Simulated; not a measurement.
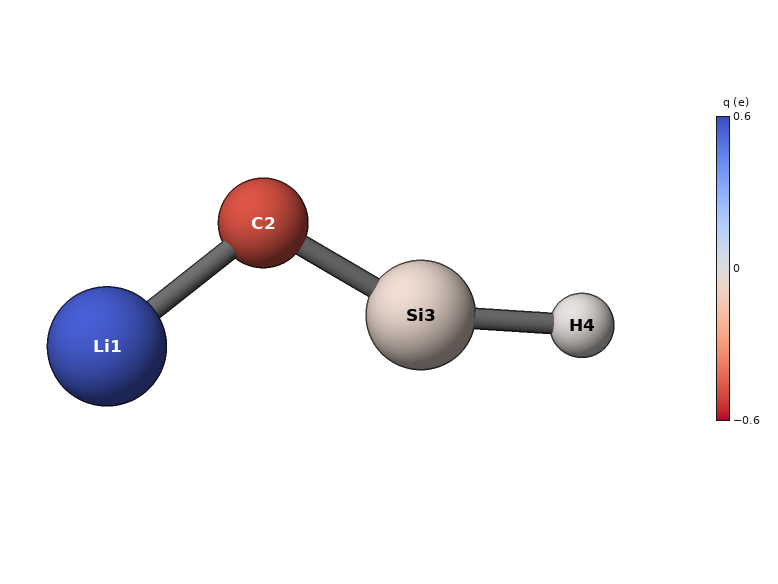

Atoms are coloured by their Mulliken charges. The geometry was computed by an optimisation with PBE-D4/def2-SVP. No frequency run is at hand to confirm it as a minimum. Properties computed with RKS PBE-D4/def2-SVP.

Which atom carries the highest charge (most positive or least negative)?

Li1 (0.56 e).

And the lowest?

C2 (−0.48 e).

Give the Mulliken charges atom by atom.

| atom | value (e) |
| --- | --- |
| Li1 | 0.56 |
| C2 | −0.48 |
| Si3 | −0.06 |
| H4 | −0.02 |

Mulliken values depend strongly on the basis set and can even reverse the polarity of a bond.

Run time: the run behind this (4 atoms in its input) needed 9 s of wall time on 2 threads of Arm Neoverse V2. The host was shared with other jobs. The program was a development build.
